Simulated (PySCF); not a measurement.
# C3H7FGe (charge +2): NMR shielding calculation

The run: NMR shielding calculation of C3H7FGe, charge +2. Method and program: GIAO BLYP/pcSseg-1 NMR shielding, non-relativistic, gas phase (PySCF 2.14.0).

The run did not end well. The geometry comes from this level: GFN2-xTB.

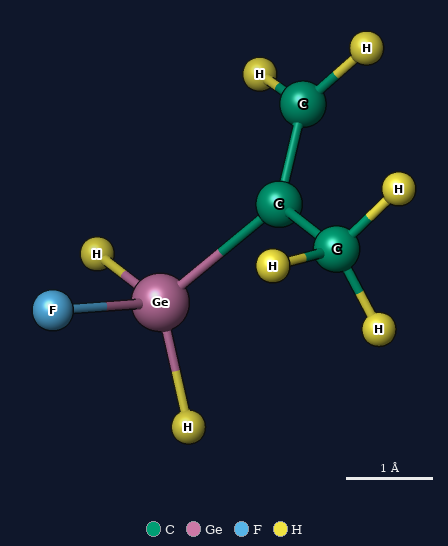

**Figure 1.** The structure (ball-and-stick view, seen at a tilt). Sticks mark near contacts.

### Input file
```
{"job": {"kind": "nmr", "xc": "BLYP", "basis": "pcSseg-1", "pop": false, "scf": {"conv": 0.01, "max_cycle": 62}}, "charge": 2, "multiplicity": 1}
C     -0.485860     1.554731    -0.385955
C     -0.254179     0.296075    -0.045845
C     -1.314543    -0.755763    -0.005521
Ge     1.567609    -0.302449     0.402443
F      2.007460    -1.452246    -0.852429
H     -1.472260     1.902885    -0.655221
H      0.303580     2.290442    -0.406858
H     -1.045431    -1.569390    -0.680208
H     -2.283675    -0.356695    -0.298194
H     -1.389156    -1.173753     0.999745
H      2.650217     0.739106     0.276055
H      1.717437    -1.173626     1.625962
```

The first line tells a small driver script what to run in PySCF; the rest is the geometry in Å.

Run on 1 CPU thread, shared host.

Run as:
```bash
OMP_NUM_THREADS=1 python <driver script> task.json out
```

### What the program printed
```
final grid: 95872 points
cycle   1  E = -2293.8748775930  dE =  7.312e-01  |g| = 1.429e+00  |ddm| = 3.232e+00
cycle   2  E = -2284.4426396948  dE =  9.432e+00  |g| = 4.864e+00  |ddm| = 3.922e+00
cycle   3  E = -2293.6740273432  dE = -9.231e+00  |g| = 1.561e+00  |ddm| = 3.409e+00
cycle   4  E = -2293.8109619715  dE = -1.369e-01  |g| = 6.756e-01  |ddm| = 1.761e+00
cycle   5  E = -2293.7726614633  dE =  3.830e-02  |g| = 9.862e-01  |ddm| = 1.810e+00
cycle   6  E = -2294.0240719504  dE = -2.514e-01  |g| = 4.938e-01  |ddm| = 7.908e-01
cycle   7  E = -2294.0934984022  dE = -6.943e-02  |g| = 5.276e-01  |ddm| = 1.139e+00
cycle   8  E = -2294.1174381529  dE = -2.394e-02  |g| = 3.692e-01  |ddm| = 1.317e+00
cycle   9  E = -2293.8582773094  dE =  2.592e-01  |g| = 8.638e-01  |ddm| = 1.402e+00
cycle  10  E = -2293.9693566374  dE = -1.111e-01  |g| = 6.896e-01  |ddm| = 3.709e-01
[... 42 cycles left out ...]
cycle  53  E = -2294.1194522487  dE =  4.562e-02  |g| = 3.656e-01  |ddm| = 1.559e+00
cycle  54  E = -2294.1443677812  dE = -2.492e-02  |g| = 2.661e-01  |ddm| = 1.353e+00
cycle  55  E = -2294.0945041913  dE =  4.986e-02  |g| = 4.328e-01  |ddm| = 1.528e+00
cycle  56  E = -2294.0968657907  dE = -2.362e-03  |g| = 4.297e-01  |ddm| = 6.871e-02
cycle  57  E = -2294.0923596611  dE =  4.506e-03  |g| = 4.538e-01  |ddm| = 5.710e-02
cycle  58  E = -2294.0881749053  dE =  4.185e-03  |g| = 4.476e-01  |ddm| = 5.316e-01
cycle  59  E = -2294.0043893980  dE =  8.379e-02  |g| = 6.728e-01  |ddm| = 1.566e+00
cycle  60  E = -2293.8901756323  dE =  1.142e-01  |g| = 6.795e-01  |ddm| = 1.505e+00
cycle  61  E = -2294.0414985270  dE = -1.513e-01  |g| = 4.813e-01  |ddm| = 1.241e+00
cycle  62  E = -2294.1747279514  dE = -1.332e-01  |g| = 1.012e-01  |ddm| = 1.366e+00
SCF not converged, last energy = -2294.1747279514
```

### Outcome

```csv
quantity,value
outcome,not converged
total energy,−2294.174728 hartree
HOMO,−19.10 eV
LUMO,−19.05 eV
wall time,2.5 min
peak memory,0.88 GiB
```

Some settings of this run were drawn to be unusual or wrong. The run did not converge. At least one of its steps failed, so the values that rest on that step are not results. Spin–orbit coupling is left out, which matters for the heavy atoms.
